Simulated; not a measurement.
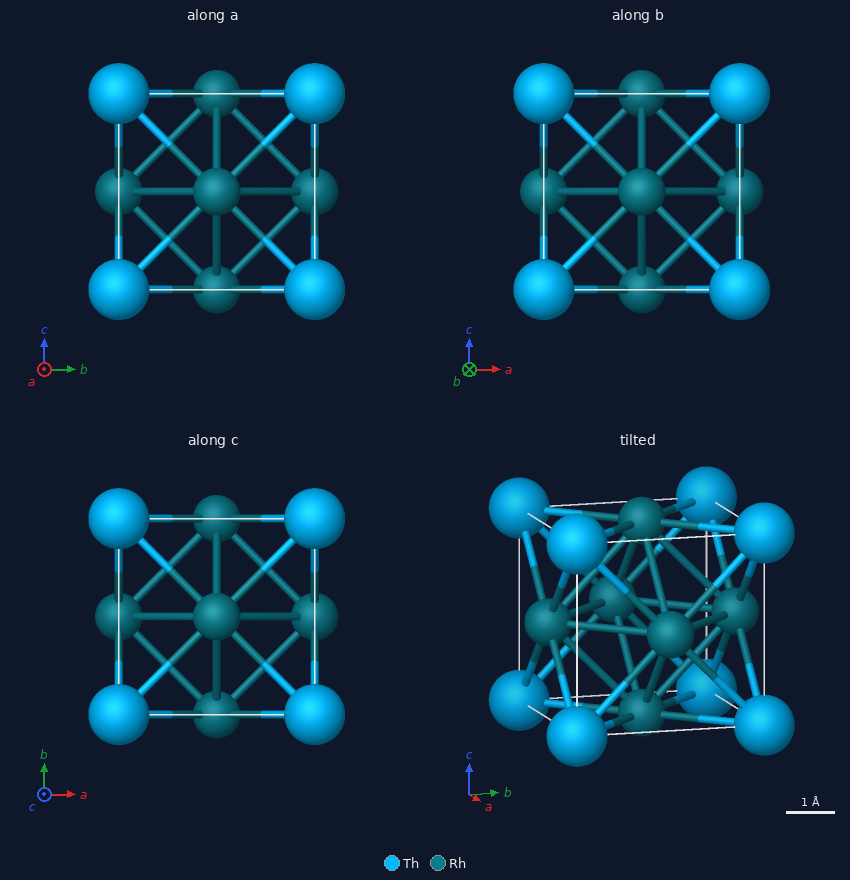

The crystal in a ball-and-stick representation, seen along the a axis, along the b axis, along the c axis and slightly off an axis. The parallelepiped is the conventional unit cell.

Lattice parameters: a = 4.1221 Å, b = 4.1221 Å, c = 4.1221 Å, α = 90.000°, β = 90.000°, γ = 90.000°.

Put the structure into a CIF with its space group and independent sites.

```cif
data_structure
_symmetry_space_group_name_H-M 'P m -3 m'
_symmetry_Int_Tables_number 221
_cell_length_a 4.1221
_cell_length_b 4.1221
_cell_length_c 4.1221
_cell_angle_alpha 90.000
_cell_angle_beta 90.000
_cell_angle_gamma 90.000
_cell_volume 70.04
loop_
_atom_site_label
_atom_site_type_symbol
_atom_site_symmetry_multiplicity
_atom_site_Wyckoff_symbol
_atom_site_fract_x
_atom_site_fract_y
_atom_site_fract_z
_atom_site_occupancy
Th1 Th 1 a 0.0000 0.0000 0.0000 1
Rh1 Rh 3 c 0.0000 0.5000 0.5000 1
```

Starting structure: a structure type known for this compound. The cell was then strained or its atoms displaced on purpose. The program was used for an electronic-structure calculation on it.

At this level of theory the cell isn't at rest (stretched, at -11 GPa), so its distances can differ from those at equilibrium, the more so the softer the solid.

Cost: the LDA single point behind this (4 atoms in its input) took 3.5 s (wall time) on 4 threads (processor not recorded). Launch command: `dft run input.yaml --threads 4 --pin off --max-ram 4096MiB --backend cpu --events-out ev --progress --plain --runs-dir out`. The program was a development build.
